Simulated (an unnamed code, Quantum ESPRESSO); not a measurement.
# 1T-TaSSe, 1 layer: response to a perpendicular field, part 3 of 6

How does 1T-TaSSe, 1 layer respond to a gate-like field without added charge?

Quantum ESPRESSO 7.5; plane-wave DFT, PBE, GBRV ultrasoft pseudopotentials; geometry and cross-check by the unnamed code with PAW datasets.

So far. Step 3 (Ground state: no field): The run needed 12 iterations to bring the estimated error under 1e-09 Ry; the largest force on any atom, held or free, is 0.01 eV/Å. Step 4 (Potential by pp.x): The vacuum is flat to 0.1 meV/Å, so its level is well defined. Inside the slab the curve depends on the local part of the pseudopotentials; only the vacuum level has a meaning of its own.

## 5. Band structure: no field

A bands run reads the converged density and follows the path given under K_POINTS.

Contents of f0.bands.in:

```
&control
  prefix = 'f0.bands'
  outdir = './out'
  pseudo_dir = './pseudo'
  calculation = 'bands'
  tefield = .true.
  dipfield = .true.
/
&system
  ibrav = 0
  nat = 3
  ntyp = 3
  ecutwfc = 40
  ecutrho = 200
  occupations = 'smearing'
  smearing = 'fd'
  degauss = 0.004
  edir = 3
  emaxpos = 0.97
  eopreg = 0.04
  eamp = 0.0
  nbnd = 18
/
&electrons
  conv_thr = 1e-07
  mixing_beta = 0.4
  electron_maxstep = 120
  mixing_mode = 'local-TF'
/
ATOMIC_SPECIES
  Se  78.9710  se_pbe_v1.uspp.F.UPF
  Ta  180.9479  ta_pbe_v1.uspp.F.UPF
  S   32.0600  s_pbe_v1.4.uspp.F.UPF
CELL_PARAMETERS angstrom
  3.44261524062094 0.00000000000000 0.00000000000000
  -1.72130762031047 2.98139225383321 -0.00000000000000
  0.00000000000000 -0.00000000000000 20.62453841440000
ATOMIC_POSITIONS crystal
  Se  0.666666666667 0.333333333333 0.423085762222
  Ta  -0.000000000000 -0.000000000000 0.505136831914
  S   0.333333333333 0.666666666667 0.577144980564
K_POINTS crystal_b
4
  0.0000000000 0.0000000000 0.0000000000 14
  0.5000000000 0.0000000000 0.0000000000 14
  0.3333333333 0.3333333333 0.0000000000 14
  0.0000000000 0.0000000000 0.0000000000 1
```

Command:

```sh
cp -r out/f0.save out/f0.bands.save
cp out/f0.xml out/f0.bands.xml
OMP_NUM_THREADS=1 mpirun -n 4 pw.x -nk 4 -in f0.bands.in > f0.bands.out
```

The program printed:

```text
[banner, memory and clock lines left out]
Program PWSCF v.7.5 starts

          URL

     Presently no symmetry can be used with electric field

     Atomic positions and unit cell read from directory:
     ./out/f0.bands.save/

     G-vector sticks info

     bravais-lattice index     =            0
     lattice parameter (alat)  =       6.5056  a.u.
     unit-cell volume          =    1428.5270 (a.u.)^3
     number of atoms/cell      =            3
     number of atomic types    =            3
     number of electrons       =        25.00
     number of Kohn-Sham states=           18
     kinetic-energy cutoff     =      40.0000  Ry
     charge density cutoff     =     200.0000  Ry
     Exchange-correlation=  SLA  PW   PBX  PBC
                           (   1   4   3   4   0   0   0)

     celldm(1)=   6.505600  celldm(2)=   0.000000  celldm(3)=   0.000000
     celldm(4)=   0.000000  celldm(5)=   0.000000  celldm(6)=   0.000000

     crystal axes: (cart. coord. in units of alat)
               a(1) = (   1.000000   0.000000   0.000000 )
               a(2) = (  -0.500000   0.866025  -0.000000 )
               a(3) = (   0.000000  -0.000000   5.990951 )

     reciprocal axes: (cart. coord. in units 2 pi/alat)
               b(1) = (  1.000000  0.577350  0.000000 )
               b(2) = ( -0.000000  1.154701  0.000000 )
               b(3) = ( -0.000000  0.000000  0.166918 )

     PseudoPot. # 1 for Se read from file:
     ./pseudo/se_pbe_v1.uspp.F.UPF
     Pseudo is Ultrasoft + core correction, Zval =  6.0
     Generated by new atomic code, or converted to UPF format
     Using radial grid of  877 points,  6 beta functions with:
                l(1) =   0
                l(2) =   0
                l(3) =   1
                l(4) =   1
                l(5) =   2
                l(6) =   2
     Q(r) pseudized with  8 coefficients,  rinner =    1.300   1.300   1.300
                                                       1.300   1.300

     PseudoPot. # 2 for Ta read from file:
     ./pseudo/ta_pbe_v1.uspp.F.UPF
     Pseudo is Ultrasoft + core correction, Zval = 13.0
     Generated by new atomic code, or converted to UPF format
     Using radial grid of  921 points,  7 beta functions with:
                l(1) =   0
                l(2) =   0
                l(3) =   1
                l(4) =   1
                l(5) =   2
                l(6) =   2
                l(7) =   3
     Q(r) pseudized with  6 coefficients,  rinner =    1.300   1.300   1.300
                                                       1.300   1.300   1.300
                                                       1.300

     PseudoPot. # 3 for S  read from file:
     ./pseudo/s_pbe_v1.4.uspp.F.UPF
     Pseudo is Ultrasoft + core correction, Zval =  6.0
     Generated by new atomic code, or converted to UPF format
     Using radial grid of  907 points,  6 beta functions with:
                l(1) =   0
                l(2) =   0
                l(3) =   1
                l(4) =   1
                l(5) =   2
                l(6) =   2
     Q(r) pseudized with  8 coefficients,  rinner =    1.300   1.300   1.300
                                                       1.300   1.300

     atomic species   valence    mass     pseudopotential
     Se                6.00    78.97100     Se( 1.00)
     Ta               13.00   180.94790     Ta( 1.00)
     S                 6.00    32.06000     S ( 1.00)

     No symmetry found

   Cartesian axes

     site n.     atom                  positions (alat units)
         1        Se     tau(   1) = (   0.5000000   0.2886751   2.5346860  )
         2        Ta     tau(   2) = (   0.0000000  -0.0000000   3.0262499  )
         3        S      tau(   3) = (  -0.0000000   0.5773503   3.4576472  )

     number of k points=    43  Fermi-Dirac smearing, width (Ry)=  0.0040
                       cart. coord. in units 2pi/alat
        k(    1) = (   0.0000000   0.0000000   0.0000000), wk =   0.0465116
        k(    2) = (   0.0357143   0.0206197   0.0000000), wk =   0.0465116
        k(    3) = (   0.0714286   0.0412393   0.0000000), wk =   0.0465116
        k(    4) = (   0.1071429   0.0618590   0.0000000), wk =   0.0465116
        k(    5) = (   0.1428571   0.0824786   0.0000000), wk =   0.0465116
        k(    6) = (   0.1785714   0.1030983   0.0000000), wk =   0.0465116
        k(    7) = (   0.2142857   0.1237179   0.0000000), wk =   0.0465116
        k(    8) = (   0.2500000   0.1443376   0.0000000), wk =   0.0465116
        k(    9) = (   0.2857143   0.1649572   0.0000000), wk =   0.0465116
        k(   10) = (   0.3214286   0.1855769   0.0000000), wk =   0.0465116
        k(   11) = (   0.3571429   0.2061965   0.0000000), wk =   0.0465116
        k(   12) = (   0.3928571   0.2268162   0.0000000), wk =   0.0465116
        k(   13) = (   0.4285714   0.2474358   0.0000000), wk =   0.0465116
        k(   14) = (   0.4642857   0.2680555   0.0000000), wk =   0.0465116
        k(   15) = (   0.5000000   0.2886751   0.0000000), wk =   0.0465116
        k(   16) = (   0.4880952   0.3092948   0.0000000), wk =   0.0465116
        k(   17) = (   0.4761905   0.3299144   0.0000000), wk =   0.0465116
        k(   18) = (   0.4642857   0.3505341   0.0000000), wk =   0.0465116
        k(   19) = (   0.4523810   0.3711537   0.0000000), wk =   0.0465116
        k(   20) = (   0.4404762   0.3917734   0.0000000), wk =   0.0465116
        k(   21) = (   0.4285714   0.4123930   0.0000000), wk =   0.0465116
        k(   22) = (   0.4166667   0.4330127   0.0000000), wk =   0.0465116
        k(   23) = (   0.4047619   0.4536324   0.0000000), wk =   0.0465116
        k(   24) = (   0.3928571   0.4742520   0.0000000), wk =   0.0465116
        k(   25) = (   0.3809524   0.4948717   0.0000000), wk =   0.0465116
        k(   26) = (   0.3690476   0.5154913   0.0000000), wk =   0.0465116
        k(   27) = (   0.3571429   0.5361110   0.0000000), wk =   0.0465116
        k(   28) = (   0.3452381   0.5567306   0.0000000), wk =   0.0465116
        k(   29) = (   0.3333333   0.5773503   0.0000000), wk =   0.0465116
        k(   30) = (   0.3095238   0.5361110   0.0000000), wk =   0.0465116
        k(   31) = (   0.2857143   0.4948717   0.0000000), wk =   0.0465116
        k(   32) = (   0.2619048   0.4536324   0.0000000), wk =   0.0465116
        k(   33) = (   0.2380952   0.4123930   0.0000000), wk =   0.0465116
        k(   34) = (   0.2142857   0.3711537   0.0000000), wk =   0.0465116
        k(   35) = (   0.1904762   0.3299144   0.0000000), wk =   0.0465116
        k(   36) = (   0.1666667   0.2886751   0.0000000), wk =   0.0465116
        k(   37) = (   0.1428571   0.2474358   0.0000000), wk =   0.0465116
[...]
3.6327   5.0079

          k = 0.3214 0.1856 0.0000 (  6077 PWs)   bands (ev):

   -69.3524 -35.9202 -35.8035 -35.7266 -13.9573 -13.4997  -5.9353  -5.1745
    -4.7015  -3.9163  -2.8373  -2.1596  -1.1792   1.4208   1.4503   3.4797
     3.7156   5.1265

          k = 0.3571 0.2062 0.0000 (  6100 PWs)   bands (ev):

   -69.3516 -35.9400 -35.8083 -35.7227 -13.8223 -13.4153  -6.2105  -5.2594
    -4.5768  -3.9634  -3.0223  -2.1574  -1.2763   1.5401   1.6604   3.7922
     3.8154   4.8175

          k = 0.3929 0.2268 0.0000 (  6092 PWs)   bands (ev):

   -69.3510 -35.9563 -35.8122 -35.7195 -13.7320 -13.3111  -6.4942  -5.2782
    -4.4787  -4.0100  -3.1528  -2.1449  -1.3482   1.6513   1.8791   3.8556
     4.0517   4.6211

          k = 0.4286 0.2474 0.0000 (  6084 PWs)   bands (ev):

   -69.3505 -35.9685 -35.8151 -35.7171 -13.6798 -13.2088  -6.7286  -5.2472
    -4.4679  -4.0484  -3.1989  -2.1308  -1.3995   1.7451   2.0873   3.9021
     3.9769   4.6598

          k = 0.4643 0.2681 0.0000 (  6076 PWs)   bands (ev):

   -69.3501 -35.9762 -35.8169 -35.7155 -13.6532 -13.1353  -6.8810  -5.1980
    -4.5157  -4.0734  -3.1886  -2.1207  -1.4313   1.8089   2.2496   3.8301
     3.9302   4.4694

          k = 0.5000 0.2887 0.0000 (  6074 PWs)   bands (ev):

   -69.3500 -35.9787 -35.8175 -35.7150 -13.6450 -13.1088  -6.9337  -5.1729
    -4.5458  -4.0820  -3.1770  -2.1170  -1.4422   1.8317   2.3137   3.7711
     3.9395   4.3874

          k = 0.4881 0.3093 0.0000 (  6068 PWs)   bands (ev):

   -69.3500 -35.9783 -35.8182 -35.7149 -13.6415 -13.1093  -6.9258  -5.1753
    -4.5418  -4.0880  -3.1747  -2.2066  -1.3661   1.8244   2.3034   3.7855
     3.8948   4.4343

          k = 0.4762 0.3299 0.0000 (  6076 PWs)   bands (ev):

   -69.3500 -35.9773 -35.8204 -35.7148 -13.6311 -13.1109  -6.9022  -5.1827
    -4.5298  -4.1046  -3.1694  -2.4087  -1.2032   1.8041   2.2725   3.7879
     3.8284   4.5497

          k = 0.4643 0.3505 0.0000 (  6068 PWs)   bands (ev):

   -69.3499 -35.9753 -35.8241 -35.7144 -13.6140 -13.1137  -6.8632  -5.1954
    -4.5104  -4.1280  -3.1649  -2.6547  -1.0185   1.7749   2.2217   3.6591
     3.8896   4.7066

          k = 0.4524 0.3712 0.0000 (  6066 PWs)   bands (ev):

   -69.3499 -35.9727 -35.8291 -35.7141 -13.5907 -13.1176  -6.8090  -5.2136
    -4.4846  -4.1538  -3.1664  -2.9177  -0.8328   1.7412   2.1520   3.5253
     3.9639   4.8947

          k = 0.4405 0.3918 0.0000 (  6064 PWs)   bands (ev):

   -69.3498 -35.9694 -35.8354 -35.7136 -13.5618 -13.1228  -6.7402  -5.2371
    -4.4550  -4.1779  -3.1898  -3.1730  -0.6512   1.7054   2.0649   3.4009
     4.0407   5.1076

          k = 0.4286 0.4124 0.0000 (  6082 PWs)   bands (ev):

   -69.3497 -35.9656 -35.8429 -35.7131 -13.5280 -13.1292  -6.6574  -5.2654
    -4.4279  -4.1968  -3.4432  -3.2035  -0.4739   1.6676   1.9627   3.2970
     4.1109   5.3377

          k = 0.4167 0.4330 0.0000 (  6090 PWs)   bands (ev):

   -69.3495 -35.9610 -35.8511 -35.7125 -13.4904 -13.1371  -6.5614  -5.2972
    -4.4207  -4.2050  -3.6748  -3.2449  -0.2990   1.6251   1.8483   3.2229
     4.1663   5.5448

          k = 0.4048 0.4536 0.0000 (  6068 PWs)   bands (ev):

   -69.3494 -35.9557 -35.8599 -35.7119 -13.4500 -13.1463  -6.4532  -5.3307
    -4.4703  -4.1907  -3.8506  -3.3018  -0.1245   1.5742   1.7249   3.1864
     4.2001   5.6000

          k = 0.3929 0.4743 0.0000 (  6072 PWs)   bands (ev):

   -69.3493 -35.9500 -35.8693 -35.7113 -13.4083 -13.1570  -6.3338  -5.3641
    -4.6010  -4.1518  -3.9464  -3.3730   0.0518   1.5118   1.5958   3.1908
     4.2060   5.5932

          k = 0.3810 0.4949 0.0000 (  6084 PWs)   bands (ev):

   -69.3492 -35.9438 -35.8789 -35.7109 -13.3668 -13.1692  -6.2049  -5.3957
    -4.7858  -4.0982  -3.9774  -3.4561   0.2311   1.4375   1.4644   3.2358
     4.1791   5.5608

          k = 0.3690 0.5155 0.0000 (  6074 PWs)   bands (ev):

   -69.3491 -35.9371 -35.8884 -35.7104 -13.3273 -13.1828  -6.0683  -5.4250
    -4.9852  -4.0373  -3.9740  -3.5478   0.4142   1.3338   1.3545   3.3171
     4.1165   5.5208

          k = 0.3571 0.5361 0.0000 (  6088 PWs)   bands (ev):

   -69.3490 -35.9301 -35.8978 -35.7101 -13.2917 -13.1976  -5.9278  -5.4545
    -5.1718  -3.9723  -3.9551  -3.6442   0.5998   1.2092   1.2654   3.4272
     4.0199   5.4869

          k = 0.3452 0.5567 0.0000 (  6072 PWs)   bands (ev):

   -69.3490 -35.9228 -35.9063 -35.7099 -13.2629 -13.2124  -5.7928  -5.4975
    -5.3122  -3.9332  -3.9036  -3.7402   0.7795   1.0999   1.1756   3.5548
     3.8994   5.4660

          k = 0.3333 0.5774 0.0000 (  6078 PWs)   bands (ev):

   -69.3490 -35.9170 -35.9127 -35.7099 -13.2493 -13.2210  -5.7148  -5.5440
    -5.3605  -3.9201  -3.8431  -3.8153   0.8830   1.0616   1.1034   3.6461
     3.8097   5.4594

          k = 0.3095 0.5361 0.0000 (  6084 PWs)   bands (ev):

   -69.3491 -35.9287 -35.8988 -35.7102 -13.2791 -13.2146  -5.8818  -5.4752
    -5.1943  -4.0207  -3.8858  -3.6655   0.7313   0.9208   1.4212   3.3935
     4.0595   5.4823

          k = 0.2857 0.4949 0.0000 (  6088 PWs)   bands (ev):

   -69.3493 -35.9372 -35.8826 -35.7114 -13.3233 -13.2471  -6.0170  -5.4459
    -4.8955  -4.1206  -3.9399  -3.4789   0.5538   0.7932   1.7708   3.1066
     4.3364   5.5469

          k = 0.2619 0.4536 0.0000 (  6103 PWs)   bands (ev):

   -69.3497 -35.9400 -35.8665 -35.7135 -13.3723 -13.3332  -6.0352  -5.4234
    -4.6276  -4.1224  -4.0420  -3.2697   0.3821   0.6990   2.0144   2.9094
     4.4891   5.6558

          k = 0.2381 0.4124 0.0000 (  6093 PWs)   bands (ev):

   -69.3504 -35.9362 -35.8508 -35.7167 -13.4751 -13.4198  -5.9373  -5.4028
    -4.4879  -4.1851  -3.9381  -3.0432   0.2113   0.6206   2.1090   2.8043
     4.4561   5.7938

          k = 0.2143 0.3712 0.0000 (  6093 PWs)   bands (ev):

   -69.3512 -35.9264 -35.8358 -35.7206 -13.6563 -13.4717  -5.7529  -5.3630
    -4.5909  -4.1229  -3.6959  -2.8099   0.0500   0.5427   2.0934   2.7289
     4.2519   5.8338

          k = 0.1905 0.3299 0.0000 (  6097 PWs)   bands (ev):

   -69.3521 -35.9109 -35.8220 -35.7252 -13.8664 -13.5227  -5.5647  -5.2717
    -4.7565  -3.9542  -3.4393  -2.5858  -0.0822   0.4691   1.9701   2.7074
     3.9386   5.4610

          k = 0.1667 0.2887 0.0000 (  6119 PWs)   bands (ev):

   -69.3532 -35.8909 -35.8096 -35.7304 -14.0894 -13.5724  -5.4717  -5.2623
    -4.6607  -3.7726  -3.1828  -2.3926  -0.1672   0.4169   1.7397   2.7799
     3.5831   5.0587

          k = 0.1429 0.2474 0.0000 (  6139 PWs)   bands (ev):

   -69.3543 -35.8677 -35.7987 -35.7360 -14.3108 -13.6196  -5.5947  -5.2190
    -4.3145  -3.5924  -2.9114  -2.2495  -0.2032   0.4002   1.4601   2.9129
     3.2432   4.6911

          k = 0.1190 0.2062 0.0000 (  6141 PWs)   bands (ev):

   -69.3554 -35.8432 -35.7894 -35.7414 -14.5179 -13.6629  -5.8217  -5.0609
    -4.0291  -3.3099  -2.6411  -2.1460  -0.2063   0.4075   1.1740   2.9789
     3.0689   4.3672

          k = 0.0952 0.1650 0.0000 (  6139 PWs)   bands (ev):

   -69.3564 -35.8195 -35.7818 -35.7463 -14.7008 -13.7011  -6.0393  -4.8518
    -3.9395  -2.8397  -2.4853  -1.9733  -0.1953   0.3878   0.8971   2.8565
     3.2222   4.0874

          k = 0.0714 0.1237 0.0000 (  6139 PWs)   bands (ev):

   -69.3573 -35.7986 -35.7758 -35.7505 -14.8511 -13.7327  -6.2224  -4.6076
    -3.9486  -2.5892  -2.2141  -1.6612  -0.1822   0.2846   0.6271   2.9164
     3.3530   3.8482

          k = 0.0476 0.0825 0.0000 (  6153 PWs)   bands (ev):

   -69.3579 -35.7823 -35.7717 -35.7537 -14.9628 -13.7563  -6.3597  -4.3499
    -3.9826  -2.7354  -1.6354  -1.3044  -0.1751   0.0946   0.3486   3.1252
     3.4474   3.6478

          k = 0.0238 0.0412 0.0000 (  6179 PWs)   bands (ev):

   -69.3583 -35.7719 -35.7692 -35.7558 -15.0315 -13.7710  -6.4445  -4.1235
    -4.0115  -2.9099  -1.0966  -0.9711  -0.1940  -0.1380   0.0639   3.3743
     3.4885   3.5179

          k = 0.0000 0.0000 0.0000 (  6211 PWs)   bands (ev):

   -69.3585 -35.7685 -35.7685 -35.7566 -15.0547 -13.7759  -6.4732  -4.0223
    -4.0223  -2.9952  -0.7889  -0.7889  -0.2865  -0.2865  -0.0635   3.4230
     3.5230   3.5230

     XML data file, pseudopotentials, collected wavefunctions

[key lines of the parts left out:]
Dipole field         -0.0004 Ry au,
```

Hardware: 4 MPI ranks of Arm Neoverse V1, shared host.

Band numbers count within the set of bands kept for display. Electronic bands along the path, in eV, zero at the Fermi level; # counts the bands kept:

```
point     #3     #4     #5     #6     #7    #8    #9   #10
    Γ  -3.64  -2.62  -0.41  -0.41   0.09  0.09  0.32  3.80
    M  -4.17  -3.70  -2.80  -1.74  -1.06  2.21  2.69  4.15
    K  -4.98  -3.54  -3.46  -3.44   1.26  1.44  1.48  4.02
    Γ  -3.64  -2.62  -0.41  -0.41   0.09  0.09  0.32  3.80
```

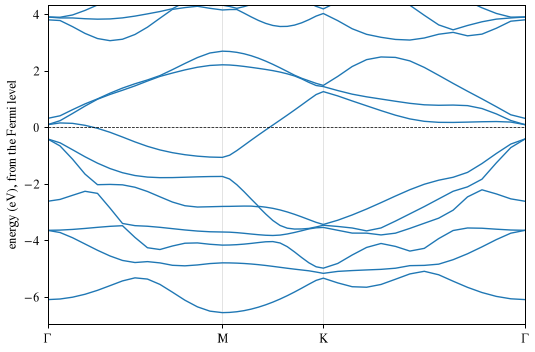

Electronic bands along the path.

## 6. Self-consistent run: field 0.1 V/Å

eamp is the field in Hartree atomic units (1 a.u. = 51.42 V/Å). With dipfield on, it is the field in the vacuum beside an isolated sheet. The run starts from the density of the one before.

Contents of f1.in:

```
&control
  prefix = 'f1'
  outdir = './out'
  pseudo_dir = './pseudo'
  calculation = 'scf'
  tprnfor = .true.
  tefield = .true.
  dipfield = .true.
/
&system
  ibrav = 0
  nat = 3
  ntyp = 3
  ecutwfc = 40
  ecutrho = 200
  occupations = 'smearing'
  smearing = 'fd'
  degauss = 0.004
  edir = 3
  emaxpos = 0.97
  eopreg = 0.04
  eamp = 0.00194469
/
&electrons
  conv_thr = 1e-09
  mixing_beta = 0.4
  electron_maxstep = 120
  mixing_mode = 'plain'
  startingpot = 'file'
/
ATOMIC_SPECIES
  Se  78.9710  se_pbe_v1.uspp.F.UPF
  Ta  180.9479  ta_pbe_v1.uspp.F.UPF
  S   32.0600  s_pbe_v1.4.uspp.F.UPF
CELL_PARAMETERS angstrom
  3.44261524062094 0.00000000000000 0.00000000000000
  -1.72130762031047 2.98139225383321 -0.00000000000000
  0.00000000000000 -0.00000000000000 20.62453841440000
ATOMIC_POSITIONS crystal
  Se  0.666666666667 0.333333333333 0.423085762222
  Ta  -0.000000000000 -0.000000000000 0.505136831914
  S   0.333333333333 0.666666666667 0.577144980564
K_POINTS automatic
  12 12 1 0 0 0
```

Command:

```sh
cp -r out/f0.save out/f1.save
OMP_NUM_THREADS=1 mpirun -n 4 pw.x -nk 4 -in f1.in > f1.out
```

The program printed:

```text
[banner, memory and clock lines left out]
Program PWSCF v.7.5 starts
[...]
number of electrons       =        25.00
     number of Kohn-Sham states=           17
     kinetic-energy cutoff     =      40.0000  Ry
     charge density cutoff     =     200.0000  Ry
[...]
number of k points=    74  Fermi-Dirac smearing, width (Ry)=  0.0040
[...]
Dense  grid:    68341 G-vectors     FFT dimensions: (  30,  30, 180)
[...]
The initial density is read from file :
[...]
negative rho (up, down):  9.713E-02 0.000E+00
[...]
Starting wfcs are   21 randomized atomic wfcs
[...]
negative rho (up, down):  9.712E-02 0.000E+00
[...]
estimated scf accuracy    <       0.00884730 Ry
[...]
negative rho (up, down):  9.712E-02 0.000E+00
[...]
estimated scf accuracy    <       0.09012025 Ry
[...]
negative rho (up, down):  9.712E-02 0.000E+00
[...]
estimated scf accuracy    <       0.00008959 Ry
[...]
negative rho (up, down):  9.712E-02 0.000E+00
[...]
estimated scf accuracy    <       0.00000912 Ry
[...]
negative rho (up, down):  9.713E-02 0.000E+00
[...]
estimated scf accuracy    <       0.00000125 Ry
[...]
negative rho (up, down):  9.713E-02 0.000E+00
[...]
estimated scf accuracy    <       0.00000015 Ry
[...]
negative rho (up, down):  9.713E-02 0.000E+00
[...]
estimated scf accuracy    <          5.3E-09 Ry
[...]
negative rho (up, down):  9.713E-02 0.000E+00
[...]
estimated scf accuracy    <          3.2E-09 Ry
[...]
negative rho (up, down):  9.713E-02 0.000E+00
[...]
Computed dipole along edir(3) :
        Dipole                0.0122 Ry au,          0.0311 Debye
        Dipole field          0.0001 Ry au,
        E field amplitude [Ha a.u.]:  1.9447E-03
        Potential amp.        0.1375 Ry
        Total length         37.4157 bohr
[...]
the Fermi energy is    -0.3683 ev
!    total energy              =    -209.78111602 Ry
     estimated scf accuracy    <          9.4E-11 Ry
     smearing contrib. (-TS)   =      -0.00121574 Ry
     internal energy E=F+TS    =    -209.77990028 Ry
[...]
one-electron contribution =    -906.54740240 Ry
     hartree contribution      =     452.90851120 Ry
     xc contribution           =     -80.38534255 Ry
     ewald contribution        =     324.24437976 Ry
     electric field correction =      -0.00004629 Ry
     convergence has been achieved in   9 iterations
     negative rho (up, down):  9.713E-02 0.000E+00
[...]
Total force =     0.000960     Total SCF correction =     0.000042
[...]
```

Numbers from this step:

| Item | Value |
| --- | --- |
| free energy | -2854.2175 eV |
| energy at zero smearing | -2854.2092 eV |
| Fermi energy | -0.3683 eV |
| dipole along the normal | 0.006475 e·Å |

The dipole goes from -0.0232 to 0.0065 e Å, 0.2963 e Å per V/Å.

## 7. Electrostatic potential

Contents of f1.pot.in:

```
&inputpp
  prefix = 'f1'
  outdir = './out'
  filplot = 'f1.pot.dat'
  plot_num = 11
/
```

Command:

```sh
OMP_NUM_THREADS=1 mpirun -n 4 pp.x -in f1.pot.in > f1.pot.out
```

Numbers from this step:

```
slope of the potential above                                          : 0.1000 eV/Å
upper vacuum line continued to the top atoms, over the Fermi level    : 4.914 eV
slope of the potential below                                          : 0.09997 eV/Å
lower vacuum line continued to the bottom atoms, over the Fermi level : 4.710 eV
```

The slope in the vacuum is 0.100 eV/Å for an applied 0.10 V/Å, as it should be.

[end of part 3 of 6]

[Logs are printed without paths, hosts, clocks, repeated set-up lines and the standing remarks that a program may print on its own settings, such as how far it seeks lower states.]

[Hosts, paths, dates, database ids (printed as entryN), source tags and the programs' standing remarks are cut or masked in the printed files.]

[Maps of the electrostatic potential energy from the unnamed code leave out the sawtooth potential of an applied field or a dipole correction, so their vacuum need not be flat; planar profiles and work functions include it.]
